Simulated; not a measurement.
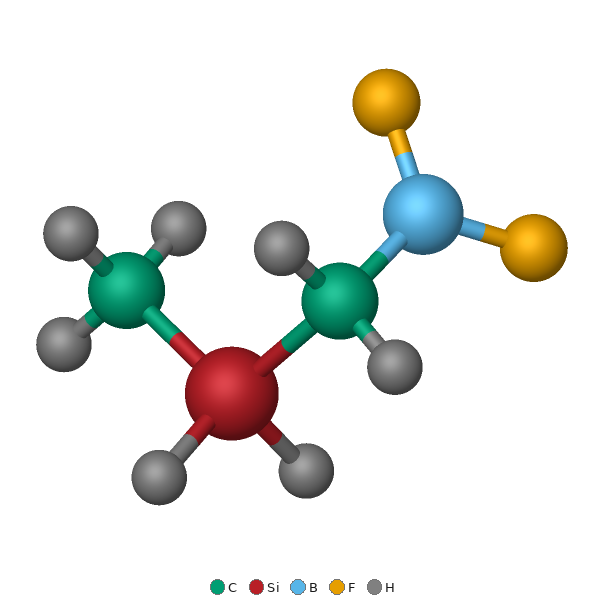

Source: calculation with the program.

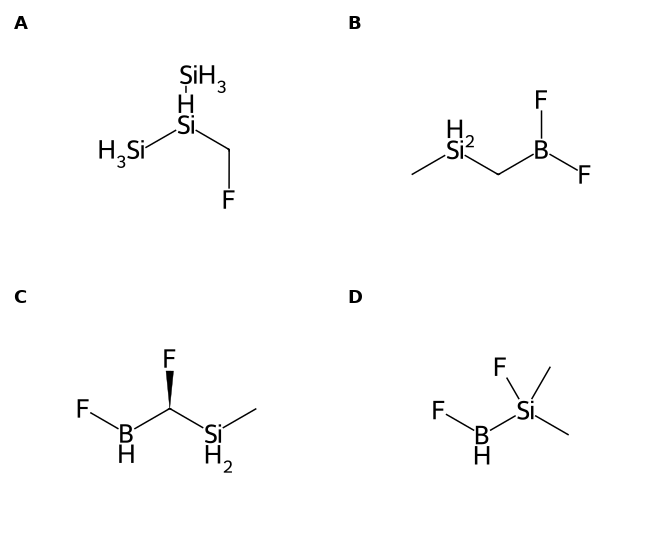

Which structural formula matches the 3D model?

B, `C[SiH2]CB(F)F`.

Timing: 4 timed runs behind this took 13 to 25 s of wall time each, on 2 threads of AMD EPYC 7R13, plus one NVIDIA H100 GPU for 2 of the runs. Shared hosts and GPUs; development build.
